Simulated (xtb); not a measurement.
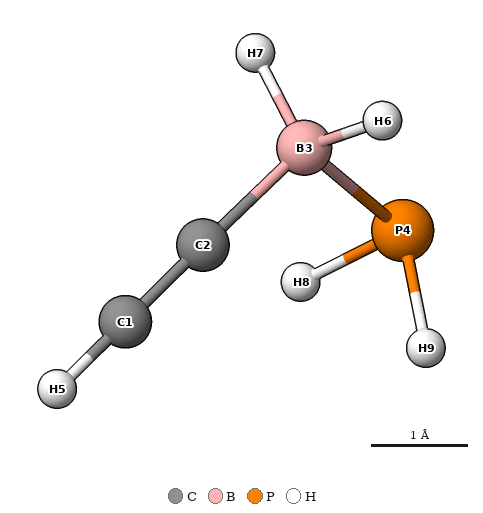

Fig. 1: The input geometry (ball-and-stick view, seen at a tilt; atoms are numbered from 1 in the order of the input). Bond lengths as drawn: B–C 1.56 Å, B–H 1.21 Å, B–P 2.01 Å, C–C 1.20 Å, C–H 1.06 Å and H–P 1.39 Å.

# Run report: C$_{2}$H$_{5}$BP (charge −1), geometry relaxation (part 1 of 3)

- system: C$_{2}$H$_{5}$BP, charge −1, SMILES C#C[BH2-]P
- method: GFN1-xTB (xtb 6.7.1)

The geometry comes from this level: GFN2-xTB.

**The program's output**
```
* xtb version 6.7.1
   ID    Z sym.   atoms
    1    6 c      1, 2
    2    5 b      3
    3   15 p      4
    4    1 h      5-9

           -------------------------------------------------
          |                Calculation Setup                |
           -------------------------------------------------

          program call               : xtb --opt vtight --gfn 1 -- coord
          coordinate file            : coord
          omp threads                :                     1

           -------------------------------------------------
          |                 G F N 1 - x T B                 |
           -------------------------------------------------

      * Hamiltonian:
        H0-scaling (s, p, d)           1.850000    2.250000    2.000000
        zeta-weighting                 0.000000
      * Dispersion:
        s8                             2.400000
        a1                             0.630000
        a2                             5.000000
        s9                             0.000000
      * Repulsion:
        kExp                           1.500000
        rExp                           1.000000
      * Coulomb:
        alpha                          2.000000
        third order                    atomic
        anisotropic                    false
      * Halogen bond correction:
        rad-scale                      1.300000
        damping                        0.440000

          ...................................................
          :                      SETUP                      :
          :.................................................:
          :  # basis functions                  32          :
          :  # atomic orbitals                  31          :
          :  # shells                           19          :
          :  # electrons                        22          :
          :  # halogen bonds                     0          :
          :  max. iterations                   250          :
          :  Hamiltonian                  GFN1-xTB          :
          :  restarted?                      false          :
          :  GBSA solvation                  false          :
          :  PC potential                    false          :
          :  electronic temp.          300.0000000     K    :
          :  accuracy                    1.0000000          :
          :  -> integral cutoff          0.2500000E+02      :
          :  -> integral neglect         0.1000000E-07      :
          :  -> SCF convergence          0.1000000E-05 Eh   :
          :  -> wf. convergence          0.2000000E-04 e    :
          :  Broyden damping             0.4000000          :
          :  net charge                         -1          :
          :  unpaired electrons                  0          :
          ...................................................

 iter      E             dE          RMSdq      gap      omega  full diag
   1    -11.2238406 -0.112238E+02  0.899E+00    5.25       0.0  T
   2    -11.2662122 -0.423717E-01  0.521E+00    5.34       1.0  T
   3    -11.2514891  0.147231E-01  0.180E+00    4.15       1.0  T
   4    -11.2734740 -0.219849E-01  0.227E-01    4.80       1.0  T
   5    -11.2738468 -0.372818E-03  0.367E-02    4.82       1.0  T
   6    -11.2738576 -0.107629E-04  0.132E-02    4.85       2.5  T
   7    -11.2738580 -0.459615E-06  0.193E-03    4.85      17.3  T
   8    -11.2738580 -0.105436E-07  0.796E-04    4.85      41.9  T
   9    -11.2738580 -0.509353E-09  0.164E-04    4.85     203.5  T
  10    -11.2738580 -0.116748E-09  0.202E-05    4.85    1647.8  T

   *** convergence criteria satisfied after 10 iterations ***

         #    Occupation            Energy/Eh            Energy/eV
      -------------------------------------------------------------
         1        2.0000           -0.4989342             -13.5767
       ...           ...                  ...                  ...
         5        2.0000           -0.2829589              -7.6997
         6        2.0000           -0.2571968              -6.9987
         7        2.0000           -0.2487544              -6.7690
         8        2.0000           -0.2439603              -6.6385
         9        2.0000           -0.2166858              -5.8963
        10        2.0000           -0.2051379              -5.5821
        11        2.0000           -0.1586973              -4.3184 (HOMO)
        12                          0.0194482               0.5292 (LUMO)
        13                          0.0270416               0.7358
        14                          0.0591549               1.6097
        15                          0.0819275               2.2294
        16                          0.0934557               2.5431
       ...                                ...                  ...
        31                          1.6013226              43.5742
      -------------------------------------------------------------
                  HL-Gap            0.1781455 Eh            4.8476 eV
             Fermi-level           -0.0696246 Eh           -1.8946 eV

 SCC (total)                   0 d,  0 h,  0 min,  0.014 sec
 SCC setup                      ...        0 min,  0.000 sec (  0.985%)
 Dispersion                     ...        0 min,  0.000 sec (  0.812%)
 classical contributions        ...        0 min,  0.000 sec (  0.166%)
 integral evaluation            ...        0 min,  0.003 sec ( 25.182%)
 iterations                     ...        0 min,  0.003 sec ( 24.810%)
 molecular gradient             ...        0 min,  0.006 sec ( 46.429%)
 printout                       ...        0 min,  0.000 sec (  1.513%)

         :::::::::::::::::::::::::::::::::::::::::::::::::::::
         ::                     SUMMARY                     ::
         :::::::::::::::::::::::::::::::::::::::::::::::::::::
         :: total energy             -11.088243298040 Eh    ::
         :: gradient norm              0.029241137033 Eh/a0 ::
         :: HOMO-LUMO gap              4.847586015380 eV    ::
         ::.................................................::
         :: SCC energy               -11.273858044203 Eh    ::
         :: -> electrostatic           0.110494961567 Eh    ::
         :: repulsion energy           0.188556192026 Eh    ::
         :: dispersion energy         -0.002941445863 Eh    ::
         :: halogen bond corr.         0.000000000000 Eh    ::
         :: add. restraining           0.000000000000 Eh    ::
         :: total charge              -1.000000000000 e     ::
         :::::::::::::::::::::::::::::::::::::::::::::::::::::

      -----------------------------------------------------------
     |                   =====================                   |
     |                        A N C O P T                        |
     |                   =====================                   |
     |               Approximate Normal Coordinate               |
     |                Rational Function Optimizer                |
      -----------------------------------------------------------
      -----------------------------------------------------------
     |                   =====================                   |
     |                        A N C O P T                        |
     |                   =====================                   |
     |               Approximate Normal Coordinate               |
     |                Rational Function Optimizer                |
      -----------------------------------------------------------

          ...................................................
          :                      SETUP                      :
          :.................................................:
          :   optimization level         verytight          :
          :   max. optcycles                   200          :
          :   ANC micro-cycles                  20          :
          :   degrees of freedom                21          :
          :.................................................:
          :   RF solver                   davidson          :
          :   write xtbopt.log                true          :
          :   linear?                        false          :
          :   energy convergence         0.1000000E-06 Eh   :
          :   grad. convergence          0.2000000E-03 Eh/α :
          :   maxmium RF displ.          1.0000000          :
          :   Hlow (freq-cutoff)         0.1000000E-01      :
          :   Hmax (freq-cutoff)         5.0000000          :
          :   S6 in model hess.         20.0000000          :
          ...................................................

generating ANC from exact Hessian ...
Using Lindh-Hessian (1995)
 Shifting diagonal of input Hessian by    9.8277497355042029E-003
 Lowest  eigenvalues of input Hessian
    0.000000    0.000000    0.000000    0.000000    0.000000    0.000000
    0.010000    0.010558    0.011955    0.012370    0.016849    0.022295
    0.024684    0.035654    0.045387    0.051409    0.052076    0.111402
 Highest eigenvalues
    0.656664    0.677974    0.699095    0.717533    0.883310    2.397495

........................................................................
.............................. CYCLE    1 ..............................
........................................................................

 iter      E             dE          RMSdq      gap      omega  full diag
   1    -11.2738580 -0.112739E+02  0.137E-06    4.85       0.0  T
   2    -11.2738580 -0.159872E-13  0.829E-07    4.85   40198.1  T
   3    -11.2738580  0.159872E-13  0.374E-07    4.85   89222.6  T
     SCC iter.                  ...        0 min,  0.001 sec
     gradient                   ...        0 min,  0.006 sec
 * total energy  :   -11.0882433 Eh     change       -0.2270184E-11 Eh
   gradient norm :     0.0292411 Eh/α   predicted     0.0000000E+00 (-100.00%)
   displ. norm   :     0.2288891 α      lambda       -0.3233216E-02
   maximum displ.:     0.1837972 α      in ANC's #8, #9, #11, ...

........................................................................
.............................. CYCLE    2 ..............................
........................................................................

 iter      E             dE          RMSdq      gap      omega  full diag
   1    -11.2651829 -0.112652E+02  0.108E-01    4.92       0.0  T
   2    -11.2652107 -0.277836E-04  0.419E-02    4.95       1.0  T
   3    -11.2652156 -0.492425E-05  0.361E-02    4.94       1.0  T
   4    -11.2652194 -0.376925E-05  0.618E-03    4.94       5.4  T
   5    -11.2652195 -0.534480E-07  0.267E-03    4.94      12.5  T
   6    -11.2652195 -0.284453E-07  0.403E-04    4.94      82.7  T
   7    -11.2652195 -0.352209E-09  0.555E-05    4.94     600.2  T
   8    -11.2652195 -0.104912E-10  0.114E-05    4.94    2920.3  T
     SCC iter.                  ...        0 min,  0.002 sec
     gradient                   ...        0 min,  0.006 sec
 * total energy  :   -11.0891433 Eh     change       -0.8999806E-03 Eh
   gradient norm :     0.0126754 Eh/α   predicted    -0.1701302E-02 (  89.04%)
   displ. norm   :     0.1274057 α      lambda       -0.8522877E-03
   maximum displ.:     0.0707591 α      in ANC's #8, #2, #1, ...

........................................................................
.............................. CYCLE    3 ..............................
........................................................................

 iter      E             dE          RMSdq      gap      omega  full diag
   1    -11.2649648 -0.112650E+02  0.301E-02    4.90       0.0  T
   2    -11.2649675 -0.265471E-05  0.129E-02    4.90       2.6  T
   3    -11.2649678 -0.344660E-06  0.271E-03    4.90      12.3  T
   4    -11.2649678 -0.403079E-08  0.822E-04    4.90      40.5  T
   5    -11.2649678 -0.216037E-08  0.272E-04    4.90     122.5  T
   6    -11.2649678 -0.207651E-09  0.922E-05    4.90     361.7  T
   7    -11.2649678 -0.621636E-10  0.138E-05    4.90    2409.9  T
     SCC iter.                  ...        0 min,  0.002 sec
     gradient                   ...        0 min,  0.006 sec
 * total energy  :   -11.0894442 Eh     change       -0.3009246E-03 Eh
   gradient norm :     0.0073249 Eh/α   predicted    -0.4330613E-03 (  43.91%)
   displ. norm   :     0.1882654 α      lambda       -0.7335761E-03
   maximum displ.:     0.1165231 α      in ANC's #2, #1, #8, ...

........................................................................
.............................. CYCLE    4 ..............................
........................................................................
```

Timing: the xtb run behind this (9 atoms in its input) needed 0.24 s of wall time on one thread of Intel Xeon at 2.7 GHz. Launch command: `xtb --opt vtight --gfn 1 -- coord > out.txt 2> xtb.err`. The host was shared, so the time is rough.
